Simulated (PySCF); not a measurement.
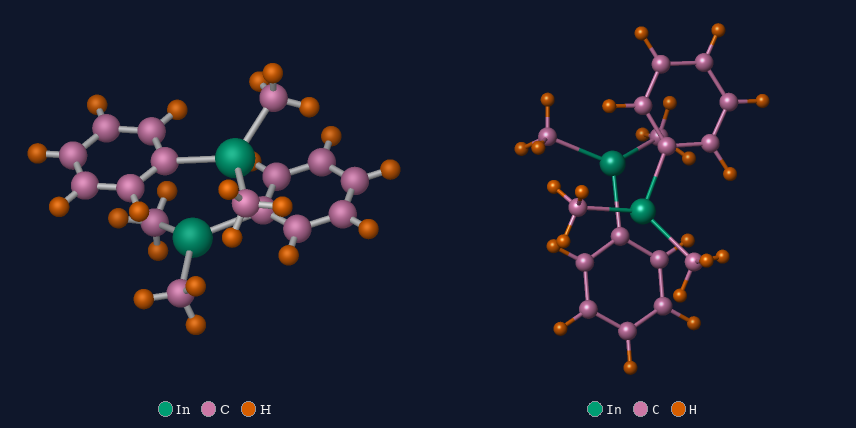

The same structure drawn twice, from different directions.

The computed structure is the end point of a PBE0-D3(BJ)/def2-SVP optimisation. No frequency run is at hand to confirm it as a minimum.

Describe the molecule.

It has 40 atoms: 16 carbon, 22 hydrogen and 2 indium (C₁₆H₂₂In₂). Judged by distances it falls into 2 fragments: C8H11In, C8H11In.

The PBE0-D3(BJ)/def2-SVP geometry optimisation behind this (40 atoms in its input) took 45 min of wall time on 2 threads of AMD EPYC 7R43, with a peak memory of 4.2 GiB. The host was shared with other jobs.
